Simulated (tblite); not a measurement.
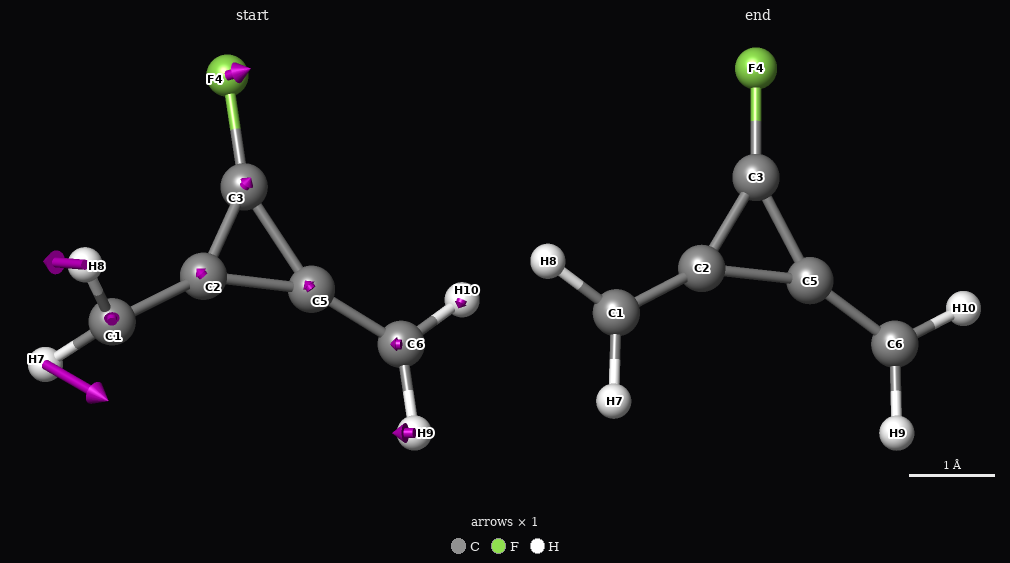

The structure of C₅H₄F (multiplicity 2) before (left) and after (right) a relaxation, at one scale. The purple arrows give the displacements, at their true length.

The picture is a ball-and-stick view, seen at a tilt.

The calculation used GFN2-xTB geometry optimisation, gas phase in tblite 0.8.0. 

> Summarise the run.

After 40 geometry steps the energy has fallen by 29.5 kcal/mol. The largest move after the best rigid fit is that of H7, 1.08 Å. Largest moves by element: H 1.08 Å, F 0.33 Å, C 0.17 Å. Among the contacts that change: C1–C2 1.472 → 1.335 Å, C3–C5 1.458 → 1.389 Å, C3–F4 1.382 → 1.320 Å, C2–C3 1.329 → 1.389 Å. Bond angles that change, for instance: C2–C1–H8 114.1° → 121.1°, C2–C1–H7 115.3° → 121.1°, C1–C2–C3 146.4° → 151.5°.

Run time: the GFN2-xTB geometry optimisation behind this (10 atoms in its input) took 0.22 s of wall time on one thread of Arm Neoverse N1, with a peak memory of 0.18 GiB. The host was shared with other jobs.
